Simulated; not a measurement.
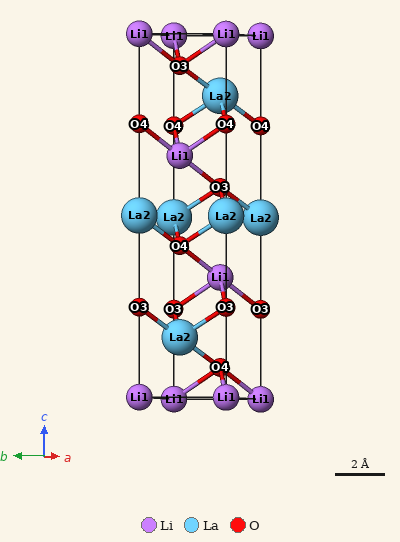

Fig. 1: The structure as given in the input (ball-and-stick view of the cell 3 times as large as that of the calculation, set on its symmetry axes, seen at an oblique angle; atoms are numbered from 1 in the order of the input). An atom can appear more than once, as a periodic image. Near neighbours in the periodic cell (some may lie outside the picture): Li has 6 O at 2.46 Å; La has 6 O at 2.43 Å; O has 3 La at 2.43 Å and 3 Li at 2.46 Å.

Wannier-function calculation of LiLaO$_{2}$

The run: Wannier-function calculation of LiLaO$_{2}$ (R-3m, 4 atoms in the cell). Method and program: DFT, PBE, plane waves, PAW, no spin polarisation.

The structure was built on a prototype by a generator; it need not be a known phase. The geometry comes from this level: r2SCAN. Figures and captions count atoms from 1; the log counts them from 0 in places.

The input:
```yaml
crystal:
  lattice:
    - [1.8155160982, 1.048188708, 5.0388302373]
    - [-1.8155160982, 1.048188708, 5.0388302373]
    - [0.0, -2.096377416, 5.0388302373]
  atoms:
    - { symbol: Li, position: [1.0, 0.0, 0.0] }
    - { symbol: La, position: [0.5, 0.5, 0.5] }
    - { symbol: O, position: [0.2476386855, 0.2476386855, 0.2476386855] }
    - { symbol: O, position: [0.7523613145, 0.7523613145, 0.7523613145] }
kpoints:
  mp_grid: { grid: [6, 6, 6] }
  band_path:
    path:
      - [[0.0, 0.0, 0.0], [0.5, 0.5, 0.5], [0.8044845009156, 0.1955154990844, 0.5]]
      - [[0.5, -0.1955154990844, 0.1955154990844], [0.5, 1.071544394272e-17, -2.462405251798e-17], [0.0, 0.0, 0.0], [0.3477577495422, -0.3477577495422, 3.294365328382e-17]]
      - [[0.6522422504578, 9.210988080686e-17, 0.3477577495422], [0.5, 2.143088788544e-17, 0.5], [0.0, 0.0, 0.0]]
    npoints: 10
hamiltonian:
  xc: pbe
scf:
  occupations: { method: fixed }
  n_extra_bands: 11
output:
  forces: false
  stress: false
  eigenvalues: true
  wannier:
    kmesh: [6, 6, 6]
    projections: [{ species: La, l: d, shell: 5 }, { species: O, l: p, shell: 2 }]
    minimise: true
    write_hr: true
    conv_tol: 1.0e-08
    max_iter: 1000
    disentanglement: { window: [-11.24, 30.68], frozen_window: [4.24, 11.7] }
  write_density: true
  write_potential: true
  elf: true
  volumetric_format: npy
```

File wannier.win:
```
! dft wannier90 interface
! projections by site (counted from 0) and shell: 1 5D, 2 2P, 3 2P
! states of the run's bands (counted from 1): 1-38
num_bands = 38
num_wann  = 11
num_iter  = 2000
conv_tol = 1e-8
conv_window = 5
dis_win_min = -11.24
dis_win_max = 30.68
dis_froz_min = 4.24
dis_froz_max = 11.7
dis_num_iter = 10000
guiding_centres = true
write_hr = true

begin unit_cell_cart
Ang
       1.8155160981879892       1.0481887080069345             5.0388302373
      -1.8155160981879892       1.0481887080069345             5.0388302373
                      0.0       -2.096377416013869             5.0388302373
end unit_cell_cart

begin atoms_frac
Li                       1.0                      0.0                      0.0
La                       0.5                      0.5                      0.5
O               0.2476386855             0.2476386855             0.2476386855
O               0.7523613145             0.7523613145             0.7523613145
end atoms_frac

mp_grid = 6 6 6
```

Launch command:
```bash
dft run input.yaml --threads 4 --pin off --max-ram 3686MiB --backend cpu --events-out ev --progress --plain --runs-dir out
```

Output:
```
basis.fft_grid_basis auto: the FFT boxes are laid along the combinations [[1, -1, 0], [0, 1, 0], [0, -1, 1]] of the cell's own vectors, 3.631, 5.458 and 3.631 Å long. The dense box has 25×40×25 points. Along the cell's own vectors, as sized, it would have 40×40×40, 2.56 times as many. Of the 12 symmetry operations that the crystal satisfies within crystal.symmetry.tolerance (time reversal apart; of a slab, those that keep its plane) the dense box along the cell's own vectors carries 12, and the one as laid loses 8 of those. basis.fft_grid_basis: typed keeps the cell's own vectors: state it where this run's energies or levels are differenced outside the engine with another run's, or held beside a run that keeps those vectors. Those combinations have planes normal to reciprocal vector 3, as the cell's own vectors have. Each planar average written beside output.write_density, output.write_potential has a row for each plane of the box: 25. The volumetric files lie along those combinations, not along the cell's own vectors: a cube or XSF file states them, and fields.json those of NumPy files.
La: projections on atomic orbitals take those of the free atom [Kr 4d10] 4f0 5s2 5p6 5d1 6s2, of charge +0.00 (hamiltonian.pseudopotentials.projection_atoms); the dataset's partial waves leave at most 1.9e-5 of an orbital's norm unspanned inside its sphere
scf.n_extra_bands = 11 over 13 filled bands (N_el = 26.0): the run solves 24 bands
Engine: dft, aarch64-unknown-linux-gnu
Pseudopotentials: kind: paw
Pseudopotential: Li, paw, valence charge 3, recommended cutoff 420 eV (normal), Li.paw
Pseudopotential: La, paw, valence charge 11, recommended cutoff 420 eV (normal), La.paw
Pseudopotential: O, paw, valence charge 6, recommended cutoff 420 eV (normal), O.paw
Functional definition: PBE
  parameter kappa = 0.804
  parameter beta = 0.06672455060314922
  exchange = pbe_x(kappa = kappa, mu = beta*pi^2/3)
  correlation = pbe_c(beta = beta)
Crystal: 4 atoms, lattice volume = 57.533 Å³
Basis set: ecut = 420 eV, 1109 PW (Γ), FFT grids on a1−a2, a2, −a2+a3
Bands: 24, of which v1, the nominal top of the filled ones, is band 13 counted from 1 (12 counted from 0)
Symmetry: 12 space group operations
Space group: R-3m (ITA 166), of the structure as read, at distance tolerance 3.9e-5 Å
k-points: 32 of 216
Non-local potential: Li, projectors of the file, l = 0: 3, l = 1: 2, l = 2: 1
Non-local potential: La, projectors of the file, l = 0: 3, l = 1: 2, l = 2: 2, l = 3: 3
Non-local potential: O, projectors of the file, l = 0: 2, l = 1: 2, l = 2: 1
PAW form: soft (Blöchl's): semilocal exchange-correlation on the pseudo side does not see the compensation charge
PAW one-centre angular grid: Li, 110 points (default); XC on 64 Gauss nodes
PAW one-centre angular grid: La, 590 points (default); XC on 64 Gauss nodes
PAW one-centre angular grid: O, 110 points (default); XC on 64 Gauss nodes
Initial density: superposition of atomic densities (neutral atoms: chi_scale 0, normalization atom), corrected by the library's trained network
Initial wavefunctions: pseudopotential atomic-orbital guess
Functional: x = pbe(κ = 0.804, μ = 0.2195149727645171), c = pbe(β = 0.06672455060314922)
SCF iter   1: F=—  HF=-7595.203621 eV  |F-HF|=—  |Δ(HF+E_count)|=         —  Δρ=1.68e-3  dr2=1.79e-3  ethr=1.77e-3  ⟨swp⟩=4.1  Hψ=2747  notcnv=0  defer=212
preconditioner: auto → none  [insulator: Δε(μ)=4.054 eV  Ē_g=13.069 eV  n_scr=14 (ndim 8)  ℏωp=23.0 eV  f_vac=0.000  ε∞_Penn≈4.1]
SCF iter   2: F=—  HF=-7595.202995 eV  |F-HF|=—  |Δ(HF+E_count)|=   6.27e-4  Δρ=1.03e-3  dr2=6.39e-4  ethr=6.88e-6  ⟨swp⟩=2.1  Hψ=1469  notcnv=0  defer=287
SCF iter   3: F=—  HF=-7595.203018 eV  |F-HF|=—  |Δ(HF+E_count)|=   2.35e-5  Δρ=7.23e-4  dr2=1.66e-4  ethr=2.46e-6  ⟨swp⟩=2.0  Hψ=968  notcnv=0  defer=287
SCF iter   4: F=—  HF=-7595.203075 eV  |F-HF|=—  |Δ(HF+E_count)|=   5.73e-5  Δρ=2.57e-4  dr2=1.58e-5  ethr=6.38e-7  ⟨swp⟩=2.0  Hψ=863  notcnv=0  defer=107
SCF iter   5: F=—  HF=-7595.203112 eV  |F-HF|=—  |Δ(HF+E_count)|=   3.64e-5  Δρ=6.43e-5  dr2=1.03e-6  ethr=6.10e-8  ⟨swp⟩=2.1  Hψ=927  notcnv=0  defer=89
SCF iter   6: F=-7595.203115 eV  HF=-7595.203115 eV  |F-HF|=1.00e-7  |Δ(HF+E_count)|=   3.21e-6  Δρ=1.07e-5  dr2=2.69e-8  ethr=3.85e-10  ⟨swp⟩=7.2  Hψ=3460  notcnv=0
SCF 1 converged in 6 iterations: F = -7595.203115 eV  dr2 = 2.69e-8
  greatest PAW one-centre occupation: 1.000 electrons in one spin orbital (limit 2), on the Li atom at site 0 (counted from 0), in its partial waves of l = 0
```

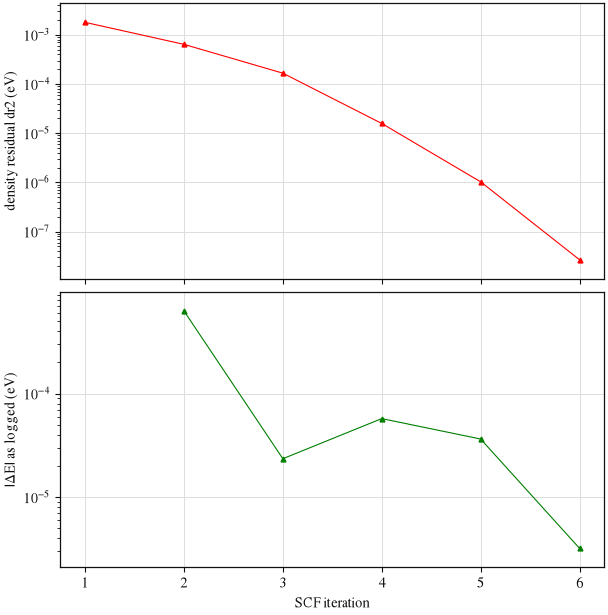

Fig. 2: Convergence of the self-consistent field: density residual dr2 and size of the energy change against the SCF iteration. The residual falls at every step.

```
NSCF: frozen V_eff on 73 k-points
NSCF: frozen V_eff on 35 k-points
the Wannier pass solved 35 of the 216 points of its mesh, and has the states at the others by symmetry: states obtained by the crystal's operations at points that were solved too leave a residual of 4.63e-13 eV (read by the count's bands and the next), within 8.33e-6 eV
NSCF: frozen V_eff on 35 k-points
the Wannier pass solved 35 of the 216 points of its mesh, and has the states at the others by symmetry: states obtained by the crystal's operations at points that were solved too leave a residual of 4.66e-13 eV (read by the count's bands and the next), within 8.33e-6 eV
NSCF: frozen V_eff on 35 k-points
the Wannier pass solved 35 of the 216 points of its mesh, and has the states at the others by symmetry: states obtained by the crystal's operations at points that were solved too leave a residual of 3.90e-13 eV (read by the count's bands and the next), within 8.33e-6 eV
SCF converged after 6 iterations
Free energy (F): -7595.203115 eV
Harris-Foulkes:  -7595.203115 eV  (|F-HF|=1.00e-7)
Internal energy: -7595.203115 eV  (E = F + TS)
E sigma→0 (E₀):  -7595.203115 eV
Fermi energy:    7.408275 eV
--- Per-component energies (eV) ---
  E_band       = -114.426480
  E_kinetic    = 565.772753
  E_local      = -1145.905758  (includes V_loc(G=0)·N_el)
  E_nonlocal   = 159.333418
  E_hartree    = 403.591440
  E_xc         = -299.977218
  E_vxc        = -352.666879  (∫ρ·V_xc dr)
  E_paw        = -5753.911498  (= ΣΔE_a)
  E_vpaw       = -148.149539  (= ΣTr[D̂ρ^β])
  E_aug_tail   = 0.004783  (compensation charges beyond the density's cutoff)
  E_ewald      = -1524.111035
  E_smearing   = -0.000000  (= −TS)
  E_closure    = 0.000000  (closes the sum)
  Σ components = -7595.203115   (vs F -7595.203115, Δ=0.00e0)
--- Band table (eV; the first three rows and the last of 32) ---
  k-point 0: bands = ["-37.1910", "-22.3674", "-9.2466", "-8.1297", "-5.4504", "-5.4504", "-4.4509", "4.5472", "5.1832", "5.1832", "6.7286", "6.7286", "6.8723", "11.9116", "12.1774", "12.8465", "12.8465", "13.2193", "13.2517", "13.2517", "13.4133", "13.4541", "13.4541", "14.2492"]
  k-point 1: bands = ["-37.1906", "-22.3006", "-9.0964", "-8.6082", "-5.5670", "-5.2653", "-4.7204", "4.8481", "5.3181", "5.5153", "6.2592", "6.7361", "6.8609", "11.8089", "12.6488", "12.7106", "12.7617", "12.9490", "13.0349", "13.3229", "13.3435", "13.4359", "14.1253", "14.4108"]
  k-point 2: bands = ["-37.1898", "-22.1618", "-9.4634", "-8.6220", "-5.7869", "-5.7757", "-4.5762", "5.1219", "5.3840", "5.4302", "6.5507", "6.7460", "6.9607", "11.6744", "12.5851", "12.6133", "12.8472", "12.9185", "12.9275", "13.2370", "13.3408", "13.6644", "14.8763", "15.1098"]
  k-point 31: bands = ["-37.1909", "-22.3653", "-9.4325", "-7.9526", "-5.4538", "-5.4538", "-4.4084", "5.2789", "5.2789", "5.5525", "5.7056", "6.6459", "6.6459", "12.1731", "12.8405", "12.8458", "12.8458", "13.2193", "13.2762", "13.2762", "13.4485", "13.4485", "13.4666", "13.7857"]
Wannier search: line search 1 of at most 1000: gauge-dependent spread (as the search counts it) 0.6828417 Å², largest recent change 7.6e-1 Å² and fall left 5.8e-4 Å² against conv_tol 1.0e-8 Å², 0 stops escaped
WARN: [file] 80 periodic images of 80 elements of H(R) lie 4.88e-4 to 1.95e-3 Å beyond their element's nearest image, near the 9.77e-4 Å window within which an element is shared among its images; whether they share it moves the interpolated H(k) by 1.8e-3 eV (Frobenius norm, root mean square over the Brillouin zone); at the model's own mesh points H(k) does not change
```

File v_z.tsv:
```
# z_ang	v_es[eV]	v_tot[eV]
# format = dft-planar-average/11
# xc	pbe
# density_cutoff_ev	1680
# datasets	Li=:simpson_from_first_knot:soft	La=:simpson_from_first_knot:soft	O=:simpson_from_first_knot:soft
# lattice	1.815516098	1.048188708	5.038830237
# lattice	-1.815516098	1.048188708	5.038830237
# lattice	0.000000000	-2.096377416	5.038830237
# sites	4
# site	3	1.815516098	1.048188708	5.038830237
# site	57	0.000000000	0.000000000	7.558245356
# site	8	0.000000000	0.000000000	3.743427889
# site	8	0.000000000	0.000000000	11.373062823
0.000000	7.881948e0	-6.673836e-1
0.218301	7.632698e0	-9.468060e-1
0.436602	7.027369e0	-1.665437e0
0.654903	6.292065e0	-2.578155e0
0.873204	5.475823e0	-3.657559e0
1.091506	4.537780e0	-4.937901e0
1.309807	3.487391e0	-6.338252e0
1.528108	2.499133e0	-7.711804e0
1.746409	1.860750e0	-8.675228e0
1.964710	1.700860e0	-9.015952e0
2.183011	1.977447e0	-8.816770e0
2.401312	2.554625e0	-8.225393e0
2.619613	3.015098e0	-7.737634e0
2.837914	3.015098e0	-7.737634e0
3.056216	2.554625e0	-8.225393e0
3.274517	1.977447e0	-8.816770e0
3.492818	1.700860e0	-9.015952e0
3.711119	1.860750e0	-8.675228e0
3.929420	2.499133e0	-7.711804e0
4.147721	3.487391e0	-6.338252e0
4.366022	4.537780e0	-4.937901e0
4.584323	5.475823e0	-3.657559e0
4.802624	6.292065e0	-2.578155e0
5.020925	7.027369e0	-1.665437e0
5.239227	7.632698e0	-9.468060e-1
```

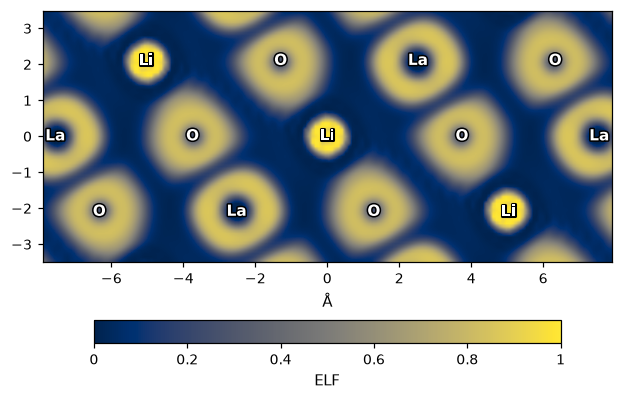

Fig. 3: Electron localisation function on the (110) plane of the conventional cell. La–O (2.43 Å): the ELF is about 0.25 at the midpoint. The strong features right at Li and La lie inside the PAW spheres (semicore, d or f shells) and say nothing about bonding. Core electrons are frozen (PAW), so the fields are smoothed inside the atomic spheres.

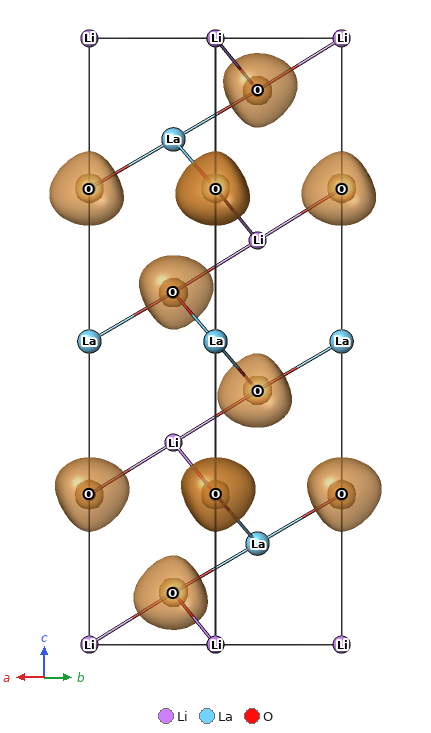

Fig. 4: Isosurface of the electron localisation function at 0.7 (orange), seen along [110]. Core shells and regions of very low density are left out. Sticks mark near contacts. The outline is the cell set on symmetry axes. Profiles from the grid: La–O (2.43 Å): the ELF is about 0.25 at the midpoint.

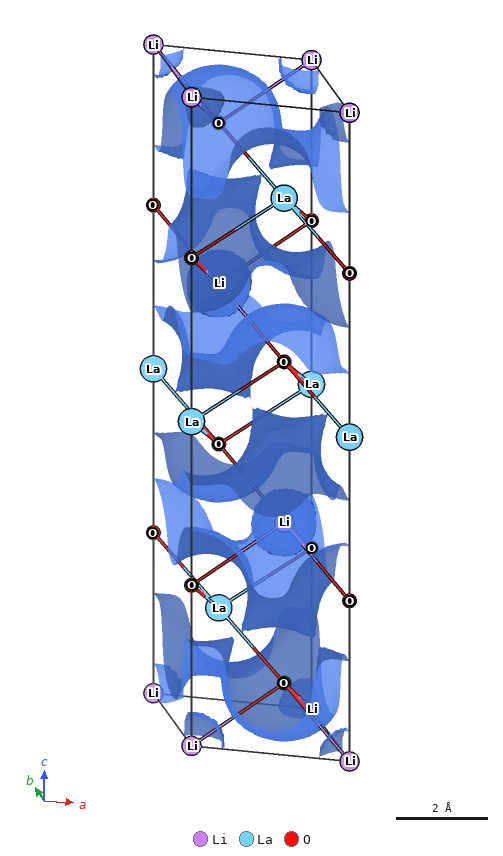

Fig. 5: Isosurface of the valence electron density at 0.1 e/Å³ (blue), seen slightly off an axis. Sticks mark near contacts. The outline is the cell set on symmetry axes. At this value the density is joined into sheets; it holds about 95 % of the electrons treated as valence (semicore included). It is pinched off along the Li–O (2.46 Å) contacts. On the grid the lowest density along these lines, outside the cores, is 0.41 e/Å³ (La–O, 2.43 Å) and 0.07 e/Å³ (Li–O, 2.46 Å).

Summary:

```tsv
quantity	value
outcome	converged
space group (tolerance 0.01 Å)	R-3m (166)
electrons treated	26
free energy	−7595.2031 eV
total spread of the Wannier functions	18.918 Å²
Fermi energy	7.408 eV
gap on the k-point mesh	4.05 eV
hardware	4 threads of Arm Neoverse V1, 24 GiB of memory available, shared host
wall time	14 s (CPU time 48 s)
peak memory	0.57 GiB
```

Settings chosen away from the usual ones: windows.
